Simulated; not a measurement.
Geometry relaxation of SiAsNH$_{6}$ (charge −1)

The run: geometry relaxation of SiAsNH$_{6}$, charge −1, multiplicity 2. Method and program: PBE0/def2-SVP, UKS.

The geometry comes from this level: PBE0-D4/def2-TZVP. Figures and captions count atoms from 1; the log counts them from 0 in places.

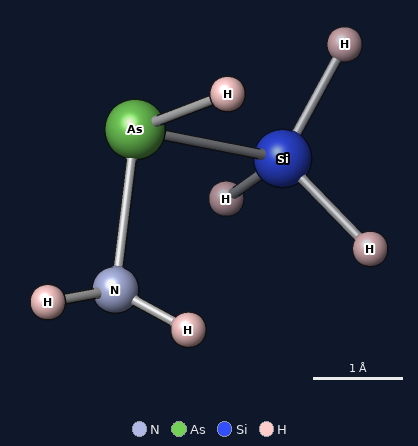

**Figure 1.** The input geometry (ball-and-stick view, seen at a tilt).

### Input
```yaml
crystal:
  periodic: [false, false, false]
  atoms:
    - {symbol: "N", position_ang: [-1.101100, 0.719000, -1.145600]}
    - {symbol: As, position_ang: [0.735100, 0.438100, -0.988900]}
    - {symbol: Si, position_ang: [0.557300, -1.064700, 0.828600]}
    - {symbol: H, position_ang: [-1.303700, 1.291400, -1.954300]}
    - {symbol: H, position_ang: [-1.525300, 1.144300, -0.332300]}
    - {symbol: H, position_ang: [1.144100, 1.592600, -0.059800]}
    - {symbol: H, position_ang: [1.889500, -1.194000, 1.477900]}
    - {symbol: H, position_ang: [0.123900, -2.393300, 0.326700]}
    - {symbol: H, position_ang: [-0.431200, -0.579700, 1.830600]}
basis:
  gaussian: {orbitals: def2-SVP}
total_charge: -1
magnetization: {spin_polarized: true, initial_magnetization: 1}
hamiltonian: {xc: pbe0}
relax: {}
```

Launched with:
```bash
dft run molecule.yaml --threads 1 --pin off --max-ram 3480MiB --events-out events.jsonl --progress --plain --runs-dir runs
```

### The program's output
```
The last accepted step is kept in runs//last_step.txt (removed where the run ends without a failure and the disk answers)
Functional definition: PBE0
  name "PBE0"
  parameter a = 0.25
  parameter kappa = 0.804
  parameter beta = 0.06672455060314922
  exchange = (1 - a)*pbe_x(kappa = kappa, mu = beta*pi^2/3) + a*exact_x
  correlation = pbe_c(beta = beta)
990 factors; integrals over basis functions are off by at most 3.3e-4 eV
mean field evaluation 1: about -70279.3825 eV, gradient 2.1e1 eV
mean field evaluation 2: about -70277.4893 eV, gradient 2.9e1 eV
mean field evaluation 4: about -70281.0205 eV, gradient 1.1e0 eV
mean field evaluation 8: about -70281.0359 eV, gradient 4.4e-2 eV
mean field evaluation 16: about -70281.0361 eV, gradient 4.8e-4 eV
mean field -70281.03611791 eV, -2582.7804391359 hartree, gradient 2.5e-5 eV, S^2 0.753591; 2 other end points of the search recorded, 0 dependent functions left out
the calculation of the forces begins
reference -70281.03614828 eV, -2582.7804402519 hartree; 31, 30 occupied and 63, 64 virtual orbitals, 990 factors
relax step   1: F+E_penalty+E_count = -70281.03611791 eV  Δ(F+E_penalty+E_count) = +0.000e0 eV  max|allowed force component| = 2.098e0 eV/Å  Δτ_max = 0.0000 Å  (46 SCF iters, accepted)
these checks for a lower state are left out or cut short: starts, cluster_reference, orbital_swaps, neighbouring_geometries, increment
990 factors; integrals over basis functions are off by at most 3.7e-4 eV
mean field evaluation 32: about -70281.5246 eV, gradient 6.8e-2 eV
mean field -70281.52466063 eV, -2582.7983927498 hartree, gradient 2.7e-5 eV, S^2 0.755637; 0 other end points of the search recorded, 0 dependent functions left out
[... from here on the field's lines of each further geometry are left out, up to the last ...]
relax step   2: F+E_penalty+E_count = -70281.52466063 eV  Δ(F+E_penalty+E_count) = -4.885e-1 eV  max|allowed force component| = 7.100e-1 eV/Å  Δτ_max = 0.1937 Å  (39 SCF iters, accepted)
relax step   3: F+E_penalty+E_count = -70281.78109007 eV  Δ(F+E_penalty+E_count) = -2.564e-1 eV  max|allowed force component| = 5.279e-1 eV/Å  Δτ_max = 0.1956 Å  (33 SCF iters, accepted)
relax step   4: F+E_penalty+E_count = -70281.92185888 eV  Δ(F+E_penalty+E_count) = -1.408e-1 eV  max|allowed force component| = 1.094e0 eV/Å  Δτ_max = 0.1951 Å  (32 SCF iters, accepted)
relax step   5: F+E_penalty+E_count = -70281.98701039 eV  Δ(F+E_penalty+E_count) = -6.515e-2 eV  max|allowed force component| = 1.647e0 eV/Å  Δτ_max = 0.1935 Å  (33 SCF iters, accepted)
relax step   6: F+E_penalty+E_count = -70282.09272895 eV  Δ(F+E_penalty+E_count) = -1.057e-1 eV  max|allowed force component| = 4.483e-1 eV/Å  Δτ_max = 0.1999 Å  (33 SCF iters, accepted)
relax step   7: F+E_penalty+E_count = -70282.04985677 eV  Δ(F+E_penalty+E_count) = +4.287e-2 eV  max|allowed force component| = 4.276e-1 eV/Å  Δτ_max = 0.2000 Å  (32 SCF iters, rejected (line search))
relax step   8: F+E_penalty+E_count = -70282.11561320 eV  Δ(F+E_penalty+E_count) = -2.288e-2 eV  max|allowed force component| = 9.834e-2 eV/Å  Δτ_max = 0.0999 Å  (28 SCF iters, accepted)
relax step   9: F+E_penalty+E_count = -70282.11800584 eV  Δ(F+E_penalty+E_count) = -2.393e-3 eV  max|allowed force component| = 4.999e-2 eV/Å  Δτ_max = 0.0323 Å  (29 SCF iters, accepted)
relax step  10: F+E_penalty+E_count = -70282.11908466 eV  Δ(F+E_penalty+E_count) = -1.079e-3 eV  max|allowed force component| = 2.731e-2 eV/Å  Δτ_max = 0.0304 Å  (29 SCF iters, accepted)
relax step  11: F+E_penalty+E_count = -70282.11895619 eV  Δ(F+E_penalty+E_count) = +1.285e-4 eV  max|allowed force component| = 4.018e-2 eV/Å  Δτ_max = 0.0123 Å  (28 SCF iters, rejected (line search))
relax step  12: F+E_penalty+E_count = -70282.11922571 eV  Δ(F+E_penalty+E_count) = -1.411e-4 eV  max|allowed force component| = 1.185e-2 eV/Å  Δτ_max = 0.0061 Å  (27 SCF iters, accepted)
the calculation of the forces begins
reference -70282.11934453 eV, -2582.8202469800 hartree; 31, 30 occupied and 63, 64 virtual orbitals, 990 factors
relax step  13: F+E_penalty+E_count = -70282.11931573 eV  Δ(F+E_penalty+E_count) = -9.001e-5 eV  max|allowed force component| = 9.974e-3 eV/Å  Δτ_max = 0.0087 Å  (27 SCF iters, accepted)
```

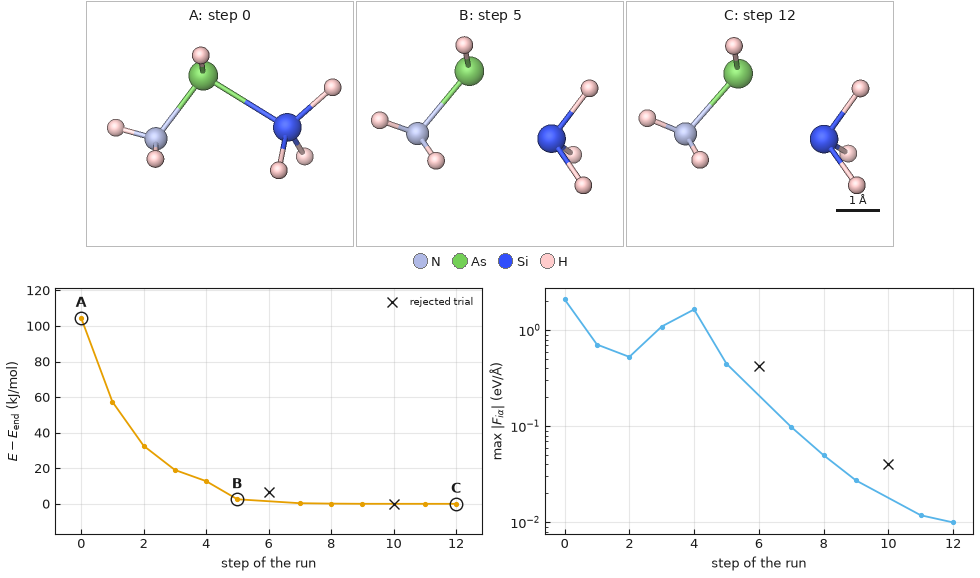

**Figure 2.** Frames of the relaxation (ball-and-stick view, seen at a tilt) above the curves, on which the letters mark them (the first geometry is step 0 here and step 1 in the log).

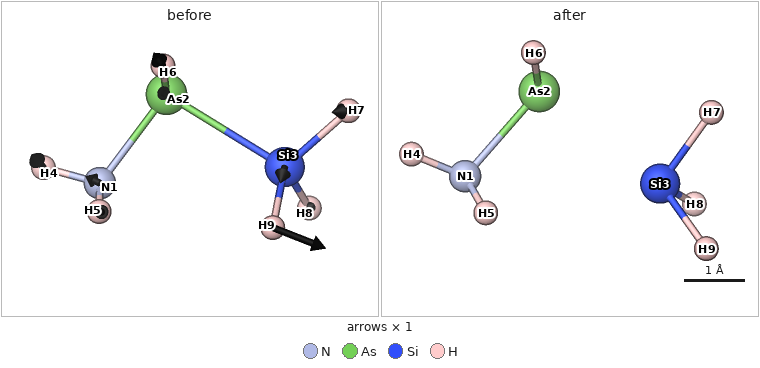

**Figure 3.** Before (left) and after (right) the relaxation, at one scale (ball-and-stick view, seen at a tilt). The black arrows give the displacements, at true length. The atom that moves furthest after the best rigid fit is H9 (0.97 Å). By element the largest moves are H 0.97 Å, Si 0.36 Å, N 0.30 Å, As 0.28 Å. Among the contacts that change: As2–Si3 2.365 → 2.697 Å, Si3–H9 1.489 → 1.574 Å, Si3–H8 1.485 → 1.524 Å, Si3–H7 1.488 → 1.527 Å. Among the angles that change: H7–Si3–H9 109.2° → 97.4°, H8–Si3–H9 109.0° → 97.5°, H7–Si3–H8 109.3° → 101.5°. After 12 geometry steps the energy has fallen by 104.5 kJ/mol. The largest force component goes from 2.1 to 0.01 eV/Å. The line search rejected the trial steps at points 6, 10 (counted from 0) and went back. (Atoms are counted from 1 in the order of the input.)

```
990 factors; integrals over basis functions are off by at most 3.5e-4 eV
mean field -70282.11931573 eV, -2582.8202459214 hartree, gradient 2.0e-5 eV, S^2 0.759335; 1 other end points of the search recorded, 0 dependent functions left out
the calculation of the forces begins
reference -70282.11934453 eV, -2582.8202469800 hartree; 31, 30 occupied and 63, 64 virtual orbitals, 990 factors
Total energy: -70282.11934453 eV, -2582.8202469800 hartree
Atom 0 at    -1.101233     0.836546    -1.430890 Å, force     0.009974    -0.005996    -0.001720 eV/Å
Atom 1 at     0.732467     0.380540    -1.252984 Å, force     0.003054    -0.004317    -0.006060 eV/Å
Atom 2 at     0.271772    -0.958935     1.041732 Å, force    -0.002379     0.002599    -0.006389 eV/Å
Atom 3 at    -1.183405     1.770818    -1.831745 Å, force    -0.003158     0.003687     0.000320 eV/Å
Atom 4 at    -1.497545     0.871954    -0.486902 Å, force    -0.005000     0.004502     0.006372 eV/Å
Atom 5 at     1.258045     1.592639    -0.431527 Å, force    -0.003721    -0.001570     0.004757 eV/Å
Atom 6 at     1.724502    -0.858540     1.499983 Å, force    -0.001570     0.000729    -0.000386 eV/Å
Atom 7 at     0.239271    -2.357609     0.437050 Å, force     0.001413    -0.000176     0.001481 eV/Å
Atom 8 at    -0.355273    -1.323713     2.438183 Å, force     0.001387     0.000542     0.001626 eV/Å
Dipole moment:     0.015569     0.687054    -0.623492 e Å
```

### Trajectory as extended XYZ (Å, eV, eV/Å), 13 frames, from step=1 to step=13
```
9
Properties=species:S:1:pos:R:3:forces:R:3 step=1 energy=-70281.03612
N    -1.1011    0.7190   -1.1456   -1.0311  -0.9360   0.1723
As    0.7351    0.4381   -0.9889    2.0980  -0.1414  -1.0349
Si    0.5573   -1.0647    0.8286   -0.9727   0.7065  -0.8487
H    -1.3037    1.2914   -1.9543    0.0452   0.5981  -0.6550
H    -1.5253    1.1443   -0.3323   -0.4687   0.3985   0.7969
H     1.1441    1.5926   -0.0598    0.0016   0.3390   0.1196
H     1.8895   -1.1940    1.4779    0.4069  -0.0840   0.4299
H     0.1239   -2.3933    0.3267    0.0153  -0.4892   0.1384
H    -0.4312   -0.5797    1.8306   -0.0945  -0.3916   0.8814
9
Properties=species:S:1:pos:R:3:forces:R:3 step=2 energy=-70281.52466
N    -1.0740    0.6927   -1.1419   -0.6665  -0.2458  -0.3018
As    0.8299    0.4804   -1.1070    0.5506   0.7100  -0.5466
Si    0.4670   -0.9939    0.7683   -0.4328  -0.0016   0.5835
H    -1.2969    1.3119   -1.9308    0.0365   0.1459   0.0330
H    -1.4916    1.0946   -0.2918    0.2276  -0.0491   0.0377
H     1.1608    1.6399   -0.1211    0.2550  -0.0706  -0.1693
H     1.8045   -1.1565    1.4694    0.0752   0.0385  -0.0196
H     0.1261   -2.4068    0.3628    0.0194  -0.1673  -0.0075
H    -0.4372   -0.7087    1.9751   -0.0650  -0.3601   0.3907
9
Properties=species:S:1:pos:R:3:forces:R:3 step=3 energy=-70281.78109
N    -1.0773    0.6853   -1.1925   -0.0316   0.3667  -0.4215
As    0.8689    0.5730   -1.2279   -0.5279   0.2330   0.2563
Si    0.4030   -0.9942    0.8332   -0.0425   0.1528   0.3326
H    -1.3199    1.3688   -1.9317    0.0109  -0.1425   0.4024
H    -1.4567    1.0460   -0.2969    0.4691  -0.2331  -0.4221
H     1.2177    1.6817   -0.1842    0.1243  -0.0892  -0.2522
H     1.7873   -1.1449    1.4714   -0.0926   0.0140  -0.0092
H     0.1318   -2.4294    0.3881   -0.0186   0.0665   0.0619
H    -0.4661   -0.8327    2.1235    0.1088  -0.3682   0.0520
9
Properties=species:S:1:pos:R:3:forces:R:3 step=4 energy=-70281.92186
N    -1.0900    0.6958   -1.2918    0.0139   1.0935  -0.1924
As    0.8490    0.5933   -1.2960   -0.4514  -0.1701   0.2697
Si    0.3804   -0.9667    0.9007   -0.1059   0.0051   0.3526
H    -1.3214    1.5110   -1.9106    0.1134  -0.6943   0.6705
H    -1.4184    0.9404   -0.3308    0.3444  -0.2536  -0.7179
H     1.2406    1.6975   -0.2685   -0.0278   0.0097  -0.1776
H     1.7738   -1.1320    1.5144   -0.0398   0.0617  -0.0745
H     0.1228   -2.3977    0.4253    0.0243   0.1121  -0.0416
H    -0.4483   -0.9879    2.2403    0.1288  -0.1641  -0.0889
9
Properties=species:S:1:pos:R:3:forces:R:3 step=5 energy=-70281.98701
N    -1.0755    0.7154   -1.3753   -0.3340   1.6465   0.2009
As    0.8383    0.5307   -1.3180   -0.3567  -0.1707   0.2580
Si    0.3385   -0.9263    0.9581   -0.0267  -0.0294   0.1855
H    -1.2755    1.6704   -1.8110    0.2122  -1.4895   0.7740
H    -1.4077    0.7537   -0.3699    0.4064  -0.0104  -1.1735
H     1.2353    1.6844   -0.3527    0.0075   0.0316  -0.0962
H     1.7564   -1.0598    1.5115   -0.0068   0.0454  -0.0522
H     0.1068   -2.3334    0.4175    0.0250   0.0374  -0.0403
H    -0.4280   -1.0812    2.3226    0.0732  -0.0608  -0.0563
9
Properties=species:S:1:pos:R:3:forces:R:3 step=6 energy=-70282.09273
N    -1.0779    0.7871   -1.4202    0.2314  -0.0733   0.1111
As    0.7944    0.3892   -1.2473   -0.4483   0.1374  -0.0234
Si    0.2576   -0.8999    1.0215    0.1555  -0.0539  -0.0112
H    -1.2075    1.7495   -1.7397    0.0213  -0.0691   0.0742
H    -1.4517    0.7131   -0.4609    0.0532   0.1571  -0.2741
H     1.2808    1.6102   -0.4184   -0.0011   0.0215  -0.0051
H     1.7228   -0.8737    1.4467   -0.0160  -0.0327   0.1163
H     0.1557   -2.2751    0.3829   -0.0315  -0.0961   0.0425
H    -0.3857   -1.2467    2.4184    0.0356   0.0091  -0.0304
9
Properties=species:S:1:pos:R:3:forces:R:3 step=7 energy=-70282.04986 accepted=F
N    -1.1142    0.8135   -1.4424    0.1608  -0.0788   0.2621
As    0.7450    0.4361   -1.2489    0.2422   0.0797  -0.4276
Si    0.3606   -0.9519    0.9880   -0.4004   0.0587   0.2910
H    -1.2151    1.7605   -1.8130    0.0298  -0.0581   0.0419
H    -1.4999    0.8178   -0.4892   -0.0685   0.0140  -0.0493
H     1.2204    1.6485   -0.3990   -0.0211  -0.0315   0.0222
H     1.7676   -1.0221    1.5730    0.1122   0.1295  -0.2537
H     0.1786   -2.3686    0.4681    0.0748  -0.0149  -0.1711
H    -0.3545   -1.1801    2.3463   -0.1299  -0.0986   0.2846
9
Properties=species:S:1:pos:R:3:forces:R:3 step=8 energy=-70282.11561
N    -1.0916    0.8031   -1.4265    0.0862   0.0461   0.0064
As    0.7612    0.3994   -1.2510   -0.0983   0.0022   0.0041
Si    0.2771   -0.9293    1.0230    0.0452  -0.0821   0.0578
H    -1.1871    1.7502   -1.7942   -0.0362  -0.0020  -0.0157
H    -1.4818    0.8070   -0.4771    0.0190   0.0066  -0.0404
H     1.2518    1.6138   -0.4123   -0.0031   0.0059  -0.0089
H     1.7338   -0.8946    1.4820   -0.0124   0.0097  -0.0016
H     0.1860   -2.3258    0.4168    0.0012   0.0094   0.0076
H    -0.3608   -1.2700    2.4222   -0.0016   0.0043  -0.0094
9
Properties=species:S:1:pos:R:3:forces:R:3 step=9 energy=-70282.11801
N    -1.0938    0.8153   -1.4232   -0.0014   0.0399   0.0097
As    0.7489    0.3920   -1.2515    0.0010  -0.0074  -0.0268
Si    0.2771   -0.9445    1.0268   -0.0005  -0.0159   0.0500
H    -1.1903    1.7543   -1.8108   -0.0051  -0.0070  -0.0155
H    -1.4807    0.8391   -0.4739   -0.0084  -0.0055  -0.0146
H     1.2537    1.6096   -0.4265    0.0055   0.0015   0.0085
H     1.7288   -0.8803    1.4955   -0.0010   0.0027  -0.0095
H     0.2099   -2.3426    0.4243    0.0084  -0.0012  -0.0018
H    -0.3651   -1.2891    2.4221    0.0015  -0.0071   0.0000
9
Properties=species:S:1:pos:R:3:forces:R:3 step=10 energy=-70282.11908
N    -1.0985    0.8293   -1.4280   -0.0131   0.0078   0.0231
As    0.7372    0.3834   -1.2501    0.0184   0.0073  -0.0236
Si    0.2746   -0.9535    1.0376   -0.0075  -0.0133   0.0273
H    -1.1887    1.7626   -1.8299    0.0118  -0.0017  -0.0087
H    -1.4897    0.8671   -0.4815   -0.0128  -0.0052  -0.0064
H     1.2555    1.5999   -0.4305    0.0015  -0.0043   0.0042
H     1.7274   -0.8684    1.5006   -0.0081   0.0049  -0.0094
H     0.2293   -2.3512    0.4311    0.0034   0.0028   0.0006
H    -0.3586   -1.3155    2.4336    0.0064   0.0017  -0.0071
9
Properties=species:S:1:pos:R:3:forces:R:3 step=11 energy=-70282.11896 accepted=F
N    -1.0974    0.8296   -1.4261   -0.0204   0.0225  -0.0023
As    0.7407    0.3901   -1.2598   -0.0158  -0.0216   0.0402
Si    0.2733   -0.9568    1.0400    0.0121   0.0116  -0.0185
H    -1.1908    1.7613   -1.8305   -0.0009   0.0045  -0.0097
H    -1.4897    0.8676   -0.4800    0.0137  -0.0123  -0.0116
H     1.2569    1.6006   -0.4304    0.0054   0.0027  -0.0002
H     1.7255   -0.8689    1.5011    0.0036  -0.0009   0.0021
H     0.2300   -2.3542    0.4344    0.0031  -0.0079  -0.0004
H    -0.3598   -1.3155    2.4343   -0.0007   0.0014   0.0005
9
Properties=species:S:1:pos:R:3:forces:R:3 step=12 energy=-70282.11923
N    -1.0992    0.8318   -1.4280   -0.0079   0.0058   0.0068
As    0.7357    0.3824   -1.2507    0.0081   0.0046  -0.0118
Si    0.2729   -0.9552    1.0393   -0.0003  -0.0082   0.0069
H    -1.1873    1.7638   -1.8333    0.0072  -0.0007  -0.0047
H    -1.4927    0.8719   -0.4828   -0.0072  -0.0036   0.0003
H     1.2565    1.5974   -0.4304    0.0009  -0.0033   0.0033
H     1.7251   -0.8649    1.5007    0.0040   0.0058  -0.0058
H     0.2329   -2.3529    0.4335    0.0021  -0.0024  -0.0042
H    -0.3553   -1.3205    2.4346   -0.0069   0.0020   0.0093
9
Properties=species:S:1:pos:R:3:forces:R:3 step=13 energy=-70282.11932
N    -1.1012    0.8365   -1.4309    0.0100  -0.0060  -0.0017
As    0.7325    0.3805   -1.2530    0.0031  -0.0043  -0.0061
Si    0.2718   -0.9589    1.0417   -0.0024   0.0026  -0.0064
H    -1.1834    1.7708   -1.8317   -0.0032   0.0037   0.0003
H    -1.4975    0.8720   -0.4869   -0.0050   0.0045   0.0064
H     1.2580    1.5926   -0.4315   -0.0037  -0.0016   0.0048
H     1.7245   -0.8585    1.5000   -0.0016   0.0007  -0.0004
H     0.2393   -2.3576    0.4370    0.0014  -0.0002   0.0015
H    -0.3553   -1.3237    2.4382    0.0014   0.0005   0.0016
```

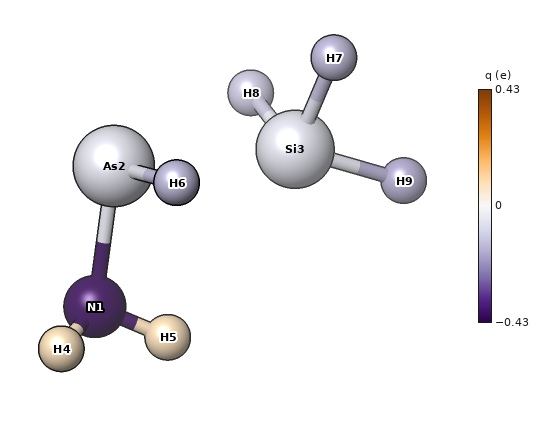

**Figure 4.** Mulliken charges, as the colour of each atom (ball-and-stick view, seen at a tilt; atoms are numbered from 1 in the order of the input). By element: N −0.41, As −0.05, Si −0.06 and H −0.20 to +0.09 e.

### Key numbers

```tsv
quantity	value
outcome	converged
total energy	−2582.820247 hartree
basis functions	94
largest force	0.012 eV/Å
⟨S²⟩	0.759
SCF solution under orbital rotations	stable
hardware	1 thread of AMD EPYC (Zen 5), 64 GiB of memory available, shared host
wall time	31 s
peak memory	0.3 GiB
```
